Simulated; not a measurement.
# Infrared spectrum of GeCl₂ from first principles

GeCl₂ (space group P3̄m1, No. 164); a = 3.852 Å and c = 6.281 Å. The modes were computed with PBEsol by linear response, at the computed lattice constants. Each line is drawn with a width of 12 cm⁻¹, chosen for the plot; the lines are those of transverse modes, and the longitudinal ones of polar modes lie higher.

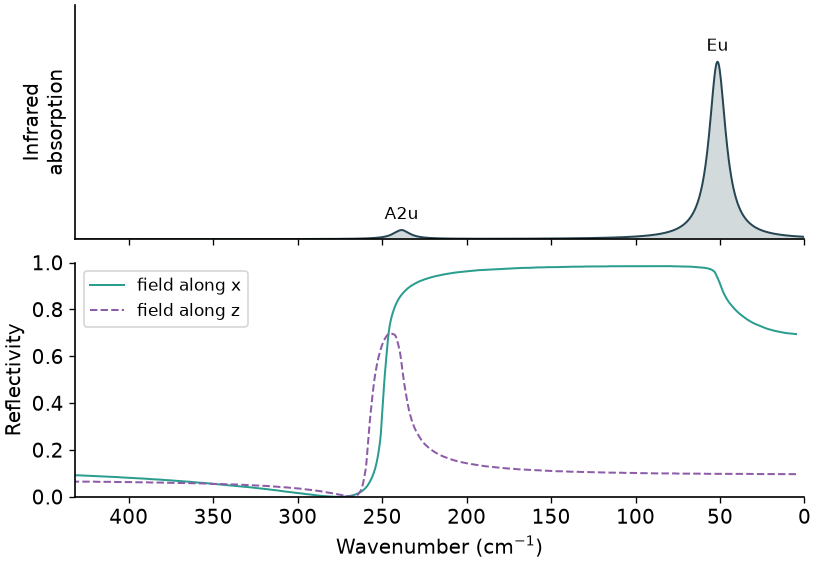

The primitive cell has three atoms, so there are 6 optical modes at the zone centre; they fall on four frequencies. The strongest infrared line is the Eu one at 51.5 cm⁻¹. With the field along x more than 80 % of the light is reflected from about 40 to 245 cm⁻¹: the reststrahlen band. The reflectivity treats each mode as an oscillator whose damping is assumed to be 2 % of its frequency.

| frequency (cm⁻¹) | modes | symmetry | infrared (strongest = 100) |
| --- | --- | --- | --- |
| 51.5 | 2 | Eu | 100 |
| 159.1 | 2 | Eg | 0 |
| 197.2 | 1 | A1g | 0 |
| 238.5 | 1 | A2u | 5.1 |

This is a hypothetical crystal: its structure was drawn up for calculations, not measured. Its layers are held together partly by dispersion forces, which PBEsol leaves out, so spacings and soft modes between them are uncertain.

Measured cost: 2 min on 2 threads of Arm Neoverse V2, shared host (DFPT phonons, PBEsol, GeCl2, 3 atoms, k-mesh 9×9×6, cutoff 420 eV).
